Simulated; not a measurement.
# The atoms of 61Al₂O₃–39P₂O₅ (mol %) glass

A 61Al₂O₃–39P₂O₅ (mol %) glass at 2.78 g/cm³. 104 atoms were melted at 4000 K with the pair potential of Pedone and co-workers (2006) and cooled to 300 K at 50 K/ps. After that the atoms were relaxed with PBE in the fixed cell. At this density PBE finds a pressure of 1.6 GPa: the cell would rather grow. The frame is the periodic cell; solids at its faces reach over the edge.

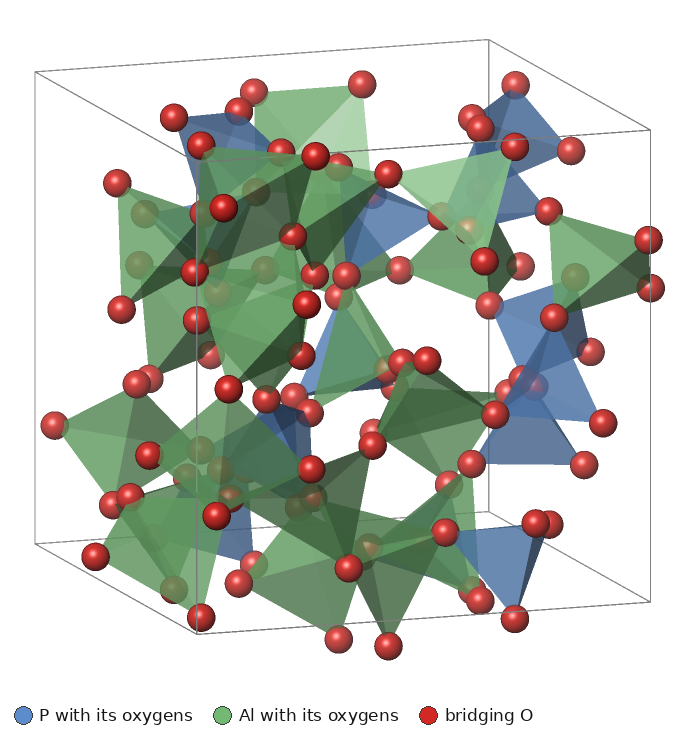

Each solid has a P or Al atom inside and that atom's oxygens at its corners. All 68 oxygens bridge: they belong to two or more such atoms. Of the 93 pairs of neighbouring polyhedra, 88 share a corner and 5 an edge.

Values given without a source come from calculations.

Cost of the run (relaxation of atoms, PBE, Al11P7O34, 104 atoms, k-mesh 1×1×1, cutoff 420 eV): 53 s of wall time on 4 threads of Intel Xeon 6975P-C (Granite Rapids), shared host.
